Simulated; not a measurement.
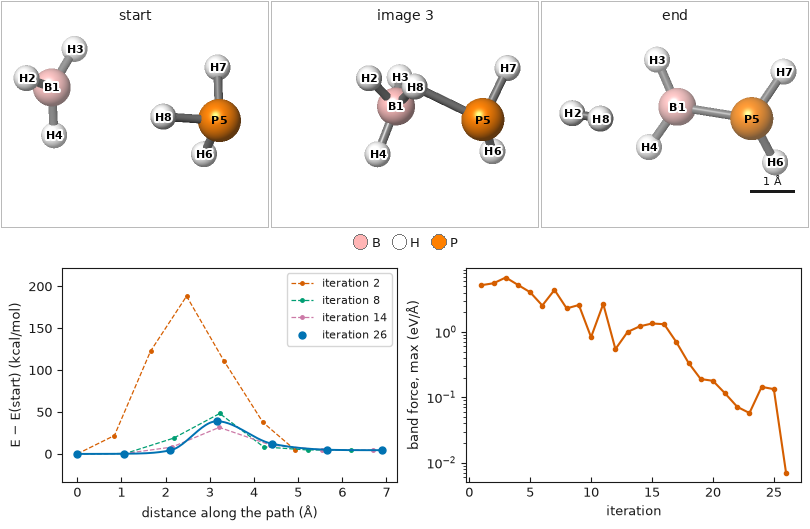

NEB run on BPH6, made up at the start of BH3 and PH3. Images are numbered from 0 (start) to 6 (end). The plot follows the band through its iterations. Style: ball-and-stick. Shown at a tilt.

Level of theory: RHF/6-31G*. Settings: 5 movable images; climbing image; force threshold 0.05 eV/Å; iteration limit 60; starting path by straight interpolation.

Q: How did the profile develop, and is the result final?

A: The run is converged, with reservations. The band converged in 26 iterations. The largest component of the band force went from 5.2 to 0.0071 eV/Å. The climbing image converged on the top of the path. Its curvatures weren't checked. The straight starting path can push atoms close together and costs iterations. The first iteration put the highest image at 232.6 kcal/mol. The energy climbs by 39.0 kcal/mol to image 3 and then falls by 34.5 kcal/mol, so the end point sits at +4.5 kcal/mol.

Limits of the set-up: the start holds two separate molecules, 3.6 Å apart at their closest, whose relative position is a soft coordinate and is computed without a dispersion correction; Hartree-Fock leaves out electron correlation.

The run took 62 s on 1 thread of Arm Neoverse V1 (shared host), peak memory 0.089 GiB.
